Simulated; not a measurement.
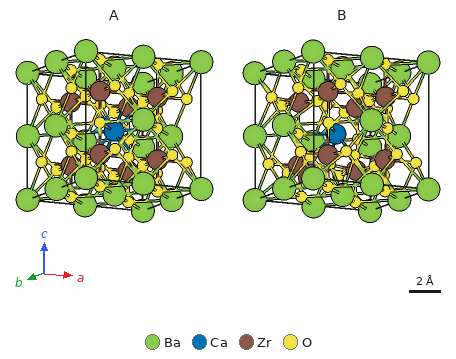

Two geometries of a defect cell of composition Ba₇CaZr₈O₂₄, drawn at one scale. One is the start of a relaxation, the other its converged end. The picture is a ball-and-stick view of the cell of the calculation (origin shifted), seen from a free direction.

Theory: DFT, PBEsol, PAW, plane waves. Set-up: plane-wave cutoff 420 eV; k-point mesh 1 × 1 × 1; mesh shifted by (0.25, 0.25, 0.25); no spin polarisation; atoms relaxed in a fixed cell; force threshold 0.03 eV/Å; at most 80 steps.

> Which one is relaxed?

Structure B is the relaxed one. The atoms of the start lie slightly off their symmetric places, so part of the fall in energy undoes that. Over 12 geometry steps the energy falls by 0.671 eV per cell of the calculation. The largest force component goes from 1.5 to 0.019 eV/Å. The Ca atom moves most: 0.52 Å along [−2 0 −1]. By element the largest moves are Ca 0.52 Å, O 0.40 Å, Ba 0.08 Å, Zr 0.05 Å. The lattice vectors keep their values. Among the contacts that change: Ca–O 2.965 → 2.454 Å, Ca–O 2.949 → 3.459 Å, Ca–O 2.932 → 2.426 Å, Ca–O 2.937 → 3.419 Å. Bond angles that change, for instance: Ca–O–Zr 90.4° → 109.6°, Zr–O–Zr 179.3° → 160.2°, Ba–O–Ca 89.9° → 108.8°.

Limits of the set-up: the periodic images lie only 8.4 Å apart, so the values are limited by the cell's size.

Timing: the PBEsol relaxation behind this (40 atoms in its input) needed 7.9 s on one NVIDIA GB200 GPU, with 8 threads of Arm Neoverse V2. The command was `dft run in.yaml --threads 8 --pin off --max-ram 118750MiB --runs-dir r --events-out ev --progress --plain --backend cuda --devices 0, --max-vram 170GiB`. The host was shared, so the time is rough. The program was a development build.
